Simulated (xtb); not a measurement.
**C4H8FN+ (SMILES C=C(F)C[NH+]C) at GFN2-xTB**

What is the vertical doublet–quartet gap of C4H8FN+ at GFN2-xTB? 

Program for the calculation: xtb 6.7.1.

4 further runs of the same task are left out: 4 set aside as unsound or not needed.

**1. Starting point**

C4H8FN+: 14 atoms, total charge +1, spin state doublet. As SMILES, `C=C(F)C[NH+]C`. The coordinates come from a GFN2-xTB relaxation. This is one conformer, not always the lowest.

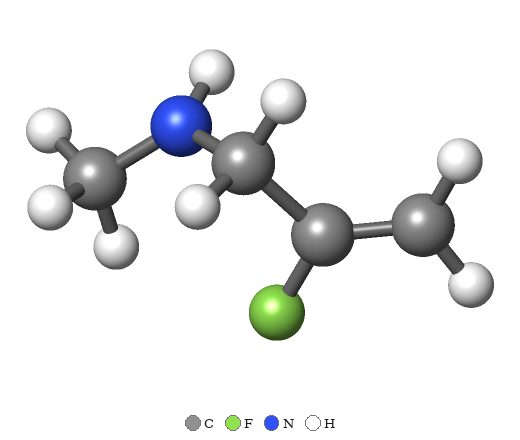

The structure, seen from a chosen angle (carbon grey, fluorine green, nitrogen blue, hydrogen white).

**2. Energy and gradient at GFN2-xTB**

File start.xyz:

```xyz
14

C      1.555320    -1.855560     0.278980
C      0.738700    -0.847900     0.519670
F     -0.198150    -0.894960     1.472260
C      0.695860     0.506130    -0.199850
N     -0.583610     0.645990    -0.782120
C     -1.675130     1.172740    -0.077760
H      1.553910    -2.719310     0.926910
H      2.283580    -1.829510    -0.510140
H      1.478040     0.516320    -0.961220
H      0.867330     1.298400     0.535980
H     -0.776490     0.101450    -1.616070
H     -1.378430     2.059440     0.491660
H     -2.057860     0.454000     0.673900
H     -2.503070     1.392780    -0.752210
```

The run is started by

```sh
$ xtb start.xyz --grad --json -c 1 --uhf 1 > out.txt 2> xtb.err
```

What it wrote:

```text
* xtb version 6.7.1
[...]
          :  # basis functions                  32          :
[...]
          :  # electrons                        35          :
[...]
          :  Hamiltonian                  GFN2-xTB          :
[...]
          :  net charge                          1          :
          :  unpaired electrons                  1          :
[...]
   *** convergence criteria satisfied after 12 iterations ***
[...]
         ::                     SUMMARY                     ::
         :::::::::::::::::::::::::::::::::::::::::::::::::::::
         :: total energy             -19.776968771263 Eh    ::
         :: gradient norm              0.000554735403 Eh/a0 ::
         :: HOMO-LUMO gap              4.779248272108 eV    ::
         ::.................................................::
         :: SCC energy               -20.020917096346 Eh    ::
         :: -> isotropic ES            0.103363902202 Eh    ::
         :: -> anisotropic ES         -0.011929015176 Eh    ::
         :: -> anisotropic XC          0.009708879847 Eh    ::
         :: -> dispersion             -0.006266039596 Eh    ::
         :: repulsion energy           0.243948325083 Eh    ::
         :: add. restraining           0.000000000000 Eh    ::
         :: total charge               1.000000000000 e     ::
         :::::::::::::::::::::::::::::::::::::::::::::::::::::
[...]
        18        1.0000           -0.5869830             -15.9726 (HOMO)
        19                         -0.4113489             -11.1934 (LUMO)
[...]
     #   Z          covCN         q      C6AA      α(0)
     1   6 C        2.837    -0.091    30.267     9.016
     2   6 C        2.747     0.183    24.073     8.034
     3   9 F        0.788    -0.161    10.841     3.889
     4   6 C        3.741    -0.029    21.170     6.565
     5   7 N        2.686    -0.016    21.565     6.897
     6   6 C        3.686    -0.079    22.209     6.746
     7   1 H        0.926     0.148     1.404     1.853
     8   1 H        0.926     0.121     1.603     1.980
     9   1 H        0.924     0.129     1.539     1.940
    10   1 H        0.924     0.131     1.529     1.934
    11   1 H        0.860     0.222     1.002     1.568
    12   1 H        0.924     0.136     1.490     1.909
    13   1 H        0.922     0.174     1.241     1.742
    14   1 H        0.924     0.131     1.526     1.932
[...]
     #   Z sym  total        # sym  WBO       # sym  WBO       # sym  WBO
 ---------------------------------------------------------------------------
     1   6 C    3.958 --     2 C    1.845     8 H    0.961     7 H    0.929
     2   6 C    3.874 --     1 C    1.845     3 F    0.998     4 C    0.892
     3   9 F    1.198 --     2 C    0.998
     4   6 C    3.950 --     5 N    1.090    10 H    0.942     9 H    0.937
                             2 C    0.892
     5   7 N    3.451 --     6 C    1.149     4 C    1.090    11 H    0.924
     6   6 C    3.943 --     5 N    1.149    14 H    0.947    12 H    0.933
                            13 H    0.842
     7   1 H    0.976 --     1 C    0.929
     8   1 H    0.985 --     1 C    0.961
     9   1 H    0.983 --     4 C    0.937
    10   1 H    0.983 --     4 C    0.942
    11   1 H    0.951 --     5 N    0.924
[...]
molecular dipole:
                 x           y           z       tot (Debye)
 q only:       -0.166       0.410      -0.746
   full:       -0.182       0.340      -0.856       2.386
molecular quadrupole (traceless):
[...]
          | TOTAL ENERGY              -19.776968771263 Eh   |
          | GRADIENT NORM               0.000554735403 Eh/α |
          | HOMO-LUMO GAP               4.779248272108 eV   |
           -------------------------------------------------
[...]
```

Standard error:

```text
normal termination of xtb
```

Wall time 0.052 s (1 thread of Intel Xeon Platinum 8259CL at 2.50GHz (Skylake/Cascade Lake), shared host).

**3. The quartet, same level**

File .CHRG:

```
1
```

File .UHF:

```
3
```

File struc.tmol:

```
$coord
      2.939128836153     -3.506500207811      0.527195794248  c
      1.395940688261     -1.602298781070      0.982033975184  c
     -0.374449231595     -1.691229292495      2.782168184242  f
      1.314984821082      0.956447083457     -0.377661766006  c
     -1.102863063593      1.220744179247     -1.477992596592  n
     -3.165536923144      2.216157415394     -0.146945103451  c
      2.936464322317     -5.138751147956      1.751606042177  h
      4.315340783673     -3.457272842264     -0.964024885217  h
      2.793090801242      0.975703392667     -1.816442545513  h
      1.639016159672      2.453620400214      1.012855408277  h
     -1.467353438511      0.191712715343     -3.053929698224  h
     -2.604855181968      3.891777570099      0.929102746434  h
     -3.888791802822      0.857935660580      1.273486435385  h
     -4.730116770767      2.631972751856     -1.421470888205  h
$end
```

The run is started by

```sh
$ xtb struc.tmol --gfn 2 --grad -P 1 > struc.out
```

What it wrote:

```text
* xtb version 6.7.1
[...]
          :  # basis functions                  32          :
[...]
          :  # electrons                        35          :
[...]
          :  Hamiltonian                  GFN2-xTB          :
[...]
          :  net charge                          1          :
          :  unpaired electrons                  3          :
[...]
   *** convergence criteria satisfied after 11 iterations ***
[...]
         ::                     SUMMARY                     ::
         :::::::::::::::::::::::::::::::::::::::::::::::::::::
         :: total energy             -19.575069147100 Eh    ::
         :: gradient norm              0.289244079432 Eh/a0 ::
         :: HOMO-LUMO gap              5.503647665982 eV    ::
         ::.................................................::
         :: SCC energy               -19.819017472176 Eh    ::
         :: -> isotropic ES            0.100663493821 Eh    ::
         :: -> anisotropic ES         -0.010914123238 Eh    ::
         :: -> anisotropic XC          0.010036469834 Eh    ::
         :: -> dispersion             -0.006261567104 Eh    ::
         :: repulsion energy           0.243948325076 Eh    ::
         :: add. restraining           0.000000000000 Eh    ::
         :: total charge               1.000000000000 e     ::
         :::::::::::::::::::::::::::::::::::::::::::::::::::::
[...]
        19        1.0000           -0.3986844             -10.8488 (HOMO)
        20                         -0.1964290              -5.3451 (LUMO)
[...]
     #   Z          covCN         q      C6AA      α(0)
     1   6 c        2.837    -0.112    30.824     9.098
     2   6 c        2.747     0.148    24.769     8.149
     3   9 f        0.788    -0.115    10.397     3.809
     4   6 c        3.741    -0.028    21.149     6.561
     5   7 n        2.686    -0.013    21.509     6.888
     6   6 c        3.686    -0.082    22.283     6.758
     7   1 h        0.926     0.140     1.459     1.889
     8   1 h        0.926     0.109     1.707     2.043
     9   1 h        0.924     0.134     1.502     1.917
    10   1 h        0.924     0.140     1.461     1.890
    11   1 h        0.860     0.229     0.971     1.544
    12   1 h        0.924     0.139     1.466     1.893
    13   1 h        0.922     0.177     1.222     1.729
    14   1 h        0.924     0.134     1.506     1.919
[...]
     #   Z sym  total        # sym  WBO       # sym  WBO       # sym  WBO
 ---------------------------------------------------------------------------
     1   6 c    3.037 --     2 c    1.039     8 h    0.963     7 h    0.913
     2   6 c    3.238 --     3 f    1.131     1 c    1.039     4 c    0.904
     3   9 f    1.287 --     2 c    1.131
     4   6 c    3.950 --     5 n    1.099     9 h    0.937    10 h    0.910
                             2 c    0.904
     5   7 n    3.442 --     6 c    1.154     4 c    1.099    11 h    0.919
     6   6 c    3.943 --     5 n    1.154    14 h    0.947    12 h    0.930
                            13 h    0.838
     7   1 h    0.977 --     1 c    0.913
     8   1 h    0.988 --     1 c    0.963
     9   1 h    0.982 --     4 c    0.937
    10   1 h    0.978 --     4 c    0.910
    11   1 h    0.948 --     5 n    0.919
[...]
molecular dipole:
                 x           y           z       tot (Debye)
 q only:       -0.376       0.594      -0.687
   full:       -0.393       0.578      -0.749       2.604
molecular quadrupole (traceless):
[...]
          | TOTAL ENERGY              -19.575069147100 Eh   |
          | GRADIENT NORM               0.289244079432 Eh/α |
          | HOMO-LUMO GAP               5.503647665982 eV   |
           -------------------------------------------------
[...]
```

Standard error:

```text
normal termination of xtb
```

Run time: 0.052 s. Hardware: 1 thread of Intel Xeon Platinum 8259CL at 2.50GHz (Skylake/Cascade Lake), shared host.

**4. Results**

At GFN2-xTB:

```
                                        quantity          value
                           doublet: total energy   -19.77697 Eh
            doublet: HOMO energy (partly filled)      -15.97 eV
                            doublet: LUMO energy      -11.19 eV
                      doublet: dispersion energy  -16.45 kJ/mol
               doublet: largest force on an atom     0.018 eV/Å
         doublet: mean polarisability (D4 model)     56.0 bohr³
                           quartet: total energy   -19.57507 Eh
            quartet: HOMO energy (partly filled)      -10.85 eV
                            quartet: LUMO energy       -5.35 eV
                      quartet: dispersion energy  -16.44 kJ/mol
               quartet: largest force on an atom    10.625 eV/Å
         quartet: mean polarisability (D4 model)     56.1 bohr³
vertical energy of the quartet above the doublet       5.494 eV
```

What this shows: The method runs without spin polarisation, so open shells lack the exchange term that lowers high spin: such gaps come out too high and can have the wrong sign. At this shape the quartet lies 5.49 eV (127 kcal/mol) above the doublet. Mulliken charges (quartet) run from -0.12 on F3 to +0.23 on H11.
